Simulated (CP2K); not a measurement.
**CH7NOSi (SMILES OCN[SiH3]): PBE/DZVP-MOLOPT-SR-GTH (core potential)**

What is the energy change on altering one bond length of CH7NOSi at PBE/DZVP-MOLOPT-SR-GTH (core potential)? 

The calculation is run with CP2K 2026.2.

1 further run of the same task is left out (set aside as unsound or not needed).

### 1 The molecule

CH7NOSi: 11 atoms, total charge 0, spin state singlet. SMILES: `OCN[SiH3]`. The shape is that of a PBE0-D4/def2-TZVP optimisation. This is one conformer, not always the lowest.

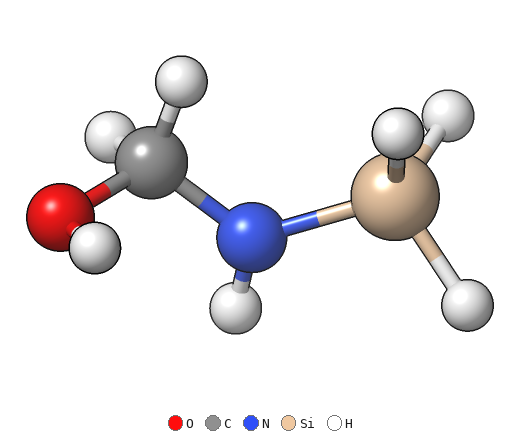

The structure, seen from a chosen angle (oxygen red, carbon grey, nitrogen blue, silicon light orange, hydrogen white).

### 2 The energy at PBE/DZVP-MOLOPT-SR-GTH (core potential)

The input, run.inp:

```
&force_eval
  method Quickstep
  &dft
    basis_set_file_name BASIS_MOLOPT
    potential_file_name GTH_POTENTIALS
    &qs
      method GPW
      eps_default 1.0E-10
    &end qs
    # plane-wave cutoff in Ry
    &mgrid
      cutoff 400
      rel_cutoff 50
      ngrids 4
    &end mgrid
    &poisson
      periodic NONE
      poisson_solver MULTIPOLE
    &end poisson
    # self-consistent field
    &scf
      scf_guess ATOMIC
      eps_scf 1.0E-06
      max_scf 40
      &ot
        minimizer DIIS
        preconditioner FULL_ALL
      &end ot
      &outer_scf
        eps_scf 1.0E-06
        max_scf 8
      &end outer_scf
    &end scf
    &xc
      &xc_functional PBE
      &end xc_functional
    &end xc
    # extra output
    &print
      &moments
        periodic F
        reference COM
        max_moment 1
      &end moments
      &mo_cubes
        nlumo 1
        nhomo -1
        write_cube F
      &end mo_cubes
      &hirshfeld OFF
      &end hirshfeld
    &end print
  &end dft
  # atoms, cell and kinds
  &subsys
    &cell
      abc 10.9 11.5 10.4
      periodic NONE
    &end cell
    &coord
      O     -1.208000     1.808500    -0.668400
      C     -0.009800     1.197800    -0.260600
      N      0.021500    -0.204300    -0.552200
      Si     0.472500    -1.425900     0.571200
      H     -1.930700     1.291100    -0.299300
      H      0.776900     1.753100    -0.781300
      H      0.150800     1.320600     0.820400
      H      0.033200    -0.410500    -1.539700
      H     -0.212700    -1.140500     1.860100
      H      1.934400    -1.515500     0.858100
      H      0.037100    -2.731600     0.012700
    &end coord
    &topology
      &center_coordinates
      &end center_coordinates
    &end topology
    &kind O
      basis_set DZVP-MOLOPT-SR-GTH-q6
      potential GTH-PBE-q6
    &end kind
    &kind C
      basis_set DZVP-MOLOPT-SR-GTH-q4
      potential GTH-PBE-q4
    &end kind
    &kind N
      basis_set DZVP-MOLOPT-SR-GTH-q5
      potential GTH-PBE-q5
    &end kind
    &kind Si
      basis_set DZVP-MOLOPT-SR-GTH-q4
      potential GTH-PBE-q4
    &end kind
    &kind H
      basis_set DZVP-MOLOPT-SR-GTH-q1
      potential GTH-PBE-q1
    &end kind
  &end subsys
&end force_eval
&global
  project run
  run_type ENERGY
  print_level MEDIUM
&end global
```

On the command line:

```
$ OMP_NUM_THREADS=1 cp2k.psmp run.inp > run.out
```

The log of the run:

```text
CP2K| version string:                                       CP2K version 2026.2
[...]
 GLOBAL| Method name                                                        CP2K
[...]
 GLOBAL| Run type                                                         ENERGY
[...]
 DFT| Spin restricted Kohn-Sham (RKS) calculation                            RKS
 DFT| Multiplicity                                                             1
[...]
 DFT| Charge                                                                   0
[...]
 FUNCTIONAL| PBE:
 QS| Method:                                                                 GPW
[...]
 QS| Density cutoff [a.u.]:                                                200.0
[...]
 QS| Relative density cutoff [a.u.]:                                        25.0
[...]
                             - Atoms:                                         11
[...]
                             - Spherical basis functions:                     87
[...]
 Number of electrons:                                                         26
[...]
     1 OT DIIS     0.15E+00    2.5     0.18272349       -37.1997427818 -3.72E+01
[...]
    23 OT DIIS     0.15E+00    2.5     0.00000064       -39.7287566310 -4.64E-11
  *** SCF run converged in    23 steps ***
[...]
  Overlap energy of the core charge distribution:               0.00000068601614
  Self energy of the core charge distribution:                -99.84314398573623
  Core Hamiltonian energy:                                     29.31519609260942
  Hartree energy:                                              42.35537735800499
  Exchange-correlation energy:                                -11.55618678192524
  Total energy:                                               -39.72875663103090
[...]
                     Mulliken Population Analysis
 #  Atom  Element  Kind  Atomic population                           Net charge
       1     O        1          6.221789                             -0.221789
       2     C        2          4.107629                             -0.107629
       3     N        3          5.184963                             -0.184963
       4     Si       4          4.095368                             -0.095368
       5     H        5          0.853674                              0.146326
       6     H        5          0.906749                              0.093251
       7     H        5          0.913821                              0.086179
       8     H        5          0.876739                              0.123261
       9     H        5          0.946897                              0.053103
      10     H        5          0.947117                              0.052883
      11     H        5          0.945252                              0.054748
 # Total charge                             26.000000                 -0.000000
[...]
  Dipole moment [Debye]
    X=  0.1881512E+00 Y= -0.8265672E+00 Z=  0.6792471E-01  Total=      0.8504282
[...]
 HOMO - LUMO gap [eV] :    5.847287
 ENERGY| Total FORCE_EVAL ( QS ) energy [hartree]            -39.728756631030905
[...]
```

Run time: 62 s. Hardware: 1 thread of Intel Xeon Platinum 8223CL at 3.00GHz (Skylake/Cascade Lake), shared host; peak memory 1 GiB.

### 3 The distorted shape

The input, molecule.xyz:

```xyz
11

O     -1.213850     1.911600    -0.174650
C     -0.015650     1.300900     0.233150
N      0.015650    -0.101200    -0.058450
Si     0.466650    -1.322800     1.064950
H     -1.936550     1.394200     0.194450
H      0.771050     1.856200    -0.287550
H      0.144950     1.423700     1.314150
H      0.033200    -0.410500    -1.539700
H     -0.218550    -1.037400     2.353850
H      1.928550    -1.412400     1.351850
H      0.031250    -2.628500     0.506450
```

The input, run.inp:

```
&GLOBAL
  PROJECT run
  RUN_TYPE ENERGY
  PRINT_LEVEL MEDIUM
&END GLOBAL

&FORCE_EVAL
  METHOD Quickstep
  &DFT
    BASIS_SET_FILE_NAME BASIS_MOLOPT
    POTENTIAL_FILE_NAME GTH_POTENTIALS
    &QS
      METHOD GPW
      EPS_DEFAULT 1.0E-10
    &END QS
    &MGRID
      CUTOFF 400
      REL_CUTOFF 50
      NGRIDS 4
    &END MGRID
    &POISSON
      PERIODIC NONE
      POISSON_SOLVER MULTIPOLE
    &END POISSON
    &SCF
      SCF_GUESS ATOMIC
      EPS_SCF 1.0E-06
      MAX_SCF 100
      ADDED_MOS 3
      &DIAGONALIZATION
        ALGORITHM STANDARD
      &END DIAGONALIZATION
      &MIXING
        METHOD BROYDEN_MIXING
        ALPHA 0.3
        NBUFFER 8
      &END MIXING
    &END SCF
    &XC
      &XC_FUNCTIONAL PBE
      &END XC_FUNCTIONAL
    &END XC
    &PRINT
      &MOMENTS
        PERIODIC F
        REFERENCE COM
        MAX_MOMENT 1
      &END MOMENTS
      &MO ON
        ENERGIES T
        OCCUPATION_NUMBERS T
        NDIGITS 6
        &EACH
          QS_SCF 0
        &END EACH
        ADD_LAST NUMERIC
      &END MO
      &HIRSHFELD OFF
      &END HIRSHFELD
    &END PRINT
  &END DFT
  &SUBSYS
    &CELL
      ABC 10.9 11.5 10.9
      PERIODIC NONE
    &END CELL
    &TOPOLOGY
      COORD_FILE_NAME molecule.xyz
      COORD_FILE_FORMAT XYZ
      &CENTER_COORDINATES
      &END CENTER_COORDINATES
    &END TOPOLOGY
    &KIND O
      BASIS_SET DZVP-MOLOPT-SR-GTH-q6
      POTENTIAL GTH-PBE-q6
    &END KIND
    &KIND C
      BASIS_SET DZVP-MOLOPT-SR-GTH-q4
      POTENTIAL GTH-PBE-q4
    &END KIND
    &KIND N
      BASIS_SET DZVP-MOLOPT-SR-GTH-q5
      POTENTIAL GTH-PBE-q5
    &END KIND
    &KIND Si
      BASIS_SET DZVP-MOLOPT-SR-GTH-q4
      POTENTIAL GTH-PBE-q4
    &END KIND
    &KIND H
      BASIS_SET DZVP-MOLOPT-SR-GTH-q1
      POTENTIAL GTH-PBE-q1
    &END KIND
  &END SUBSYS
&END FORCE_EVAL
```

On the command line:

```
$ OMP_NUM_THREADS=1 cp2k.psmp -i run.inp > run.out 2>&1
```

The log of the run:

```text
CP2K| version string:                                       CP2K version 2026.2
[...]
 GLOBAL| Method name                                                        CP2K
[...]
 GLOBAL| Run type                                                         ENERGY
[...]
 DFT| Spin restricted Kohn-Sham (RKS) calculation                            RKS
 DFT| Multiplicity                                                             1
[...]
 DFT| Charge                                                                   0
[...]
 FUNCTIONAL| PBE:
 QS| Method:                                                                 GPW
[...]
 QS| Density cutoff [a.u.]:                                                200.0
[...]
 QS| Relative density cutoff [a.u.]:                                        25.0
[...]
                             - Atoms:                                         11
[...]
                             - Spherical basis functions:                     87
[...]
 Number of electrons:                                                         26
[...]
     1 NoMix/Diag. 0.30E+00    3.4     1.16599101       -38.7386093681 -3.87E+01
[...]
    20 Broy./Diag. 0.30E+00    3.3     0.00000045       -39.6496906621 -2.69E-07
  *** SCF run converged in    20 steps ***
[...]
  Overlap energy of the core charge distribution:               0.00000058135511
  Self energy of the core charge distribution:                -99.84314398573623
  Core Hamiltonian energy:                                     28.94201897084999
  Hartree energy:                                              42.67148304836100
  Exchange-correlation energy:                                -11.42004927696846
  Total energy:                                               -39.64969066213859
[...]
                     Mulliken Population Analysis
 #  Atom  Element  Kind  Atomic population                           Net charge
       1     O        1          6.218332                             -0.218332
       2     C        2          4.087386                             -0.087386
       3     N        3          5.392604                             -0.392604
       4     Si       4          4.074842                             -0.074842
       5     H        5          0.853230                              0.146770
       6     H        5          0.905017                              0.094983
       7     H        5          0.907236                              0.092764
       8     H        5          0.720140                              0.279860
       9     H        5          0.947345                              0.052655
      10     H        5          0.948528                              0.051472
      11     H        5          0.945340                              0.054660
 # Total charge                             26.000000                  0.000000
[...]
  Dipole moment [Debye]
    X=  0.1713898E+00 Y= -0.7497102E+00 Z= -0.1823826E+00  Total=      0.7903817
 ENERGY| Total FORCE_EVAL ( QS ) energy [hartree]            -39.649690662138589
[...]
```

It took 70 s on 1 thread of Intel Xeon Platinum 8223CL at 3.00GHz (Skylake/Cascade Lake), shared host; peak memory 1.9 GiB.

### 4 What came out

Level: PBE/DZVP-MOLOPT-SR-GTH (core potential).

| quantity | value |
| --- | --- |
| first shape: total energy | -39.72876 Eh |
| first shape: dipole moment | 0.85 D |
| first shape: HOMO energy | -5.80 eV |
| first shape: LUMO energy | 0.05 eV |
| first shape: HOMO–LUMO gap | 5.85 eV |
| distorted shape: total energy | -39.64969 Eh |
| distorted shape: dipole moment | 0.79 D |
| distorted shape: HOMO energy | -5.61 eV |
| distorted shape: LUMO energy | -1.69 eV |
| distorted shape: HOMO–LUMO gap | 3.92 eV |
| energy change with the N3–H8 bond stretched from 1.009 to 1.513 Å | 2.151 eV |

In words: One bond (distorted shape) is far stretched, which a spin-restricted single reference describes badly; a broken-symmetry solution may lie lower. With the N3–H8 bond stretched from 1.009 to 1.513 Å the energy rises by 2.15 eV (208 kJ/mol). The first shape isn't relaxed at this level, so the change isn't measured from a minimum. A restricted reference can't describe the breaking bond well at this length.
